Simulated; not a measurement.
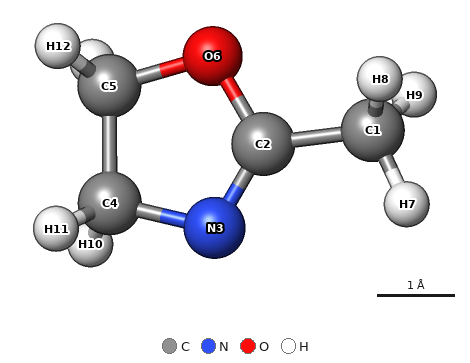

The input geometry (ball-and-stick view, seen at a tilt; atoms are numbered from 1 in the order of the input). Bond lengths as drawn: C–C 1.48 to 1.54 Å, C–H 1.09 Å, C–N 1.26 to 1.46 Å and C–O 1.36 to 1.43 Å.

# Run report: C₄H₇NO, single-point calculation

System: C₄H₇NO, multiplicity 3.
Method: BLYP/cc-pVDZ, UKS.

The geometry is that of the parent species in another charge or spin state. The geometry comes from this level: PBE0-D4/def2-TZVP.

## Input file
```yaml
crystal:
  periodic: [false, false, false]
  atoms:
    - {symbol: C, position_ang: [-1.359820, -0.816450, 1.439010]}
    - {symbol: C, position_ang: [-0.377510, -0.344290, 0.437550]}
    - {symbol: "N", position_ang: [0.524080, -1.035830, -0.117470]}
    - {symbol: C, position_ang: [1.239190, -0.145560, -1.023300]}
    - {symbol: C, position_ang: [0.543370, 1.217660, -0.863660]}
    - {symbol: O, position_ang: [-0.484280, 0.966720, 0.105630]}
    - {symbol: H, position_ang: [-1.197090, -1.872220, 1.640680]}
    - {symbol: H, position_ang: [-2.375960, -0.662720, 1.069020]}
    - {symbol: H, position_ang: [-1.258220, -0.243200, 2.363190]}
    - {symbol: H, position_ang: [2.297590, -0.110470, -0.751630]}
    - {symbol: H, position_ang: [1.180300, -0.529250, -2.045330]}
    - {symbol: H, position_ang: [0.070050, 1.576310, -1.779680]}
    - {symbol: H, position_ang: [1.198290, 1.999320, -0.474030]}
basis:
  gaussian:
    orbitals: cc-pVDZ
    final_grid: {core_spheres: 8, valence_spheres: 7, degree: 29}
magnetization:
  spin_polarized: true
  initial_magnetization: 2
hamiltonian:
  xc: {name: BLYP}
```

Command:
```bash
dft run molecule.yaml --threads 1 --pin off --max-ram 3480MiB --events-out events.jsonl --progress --plain --runs-dir runs
```

## The program's output
```
Functional definition: BLYP
  name "BLYP"
  parameter beta = 0.0042
  parameter a = 0.04918
  parameter b = 0.132
  parameter c = 0.2533
  parameter d = 0.349
  exchange = b88_x(beta = beta)
  correlation = lyp_c(a = a, b = b, c = c, d = d)
1459 factors; their error is unknown
mean field evaluation 1: about -7779.1183 eV, gradient 4.8e1 eV
mean field evaluation 2: about -7744.2977 eV, gradient 8.9e1 eV
mean field evaluation 4: about -7790.7904 eV, gradient 8.8e0 eV
mean field evaluation 8: about -7791.1238 eV, gradient 2.6e-1 eV
mean field evaluation 16: about -7791.0622 eV, gradient 1.7e-3 eV
mean field evaluation 32: about -7789.2054 eV, gradient 5.5e-1 eV
mean field -7791.06215630 eV, -286.3162532724 hartree, gradient 4.3e-5 eV, S^2 2.004491; 3 other end points of the search recorded, 0 dependent functions left out
reference -7791.06257963 eV, -286.3162688295 hartree; 24, 22 occupied and 95, 97 virtual orbitals, 1459 factors
Total energy: -7791.06257963 eV, -286.3162688295 hartree
```

## Key numbers

| quantity | value |
| --- | --- |
| outcome | converged |
| total energy | −286.316269 hartree |
| basis functions | 119 |
| ⟨S²⟩ | 2.004 |
| SCF solution under orbital rotations | stable |
| hardware | 1 thread of Arm Neoverse V1, 24 GiB of memory available, shared host |
| wall time | 9.9 s |
| peak memory | 0.19 GiB |
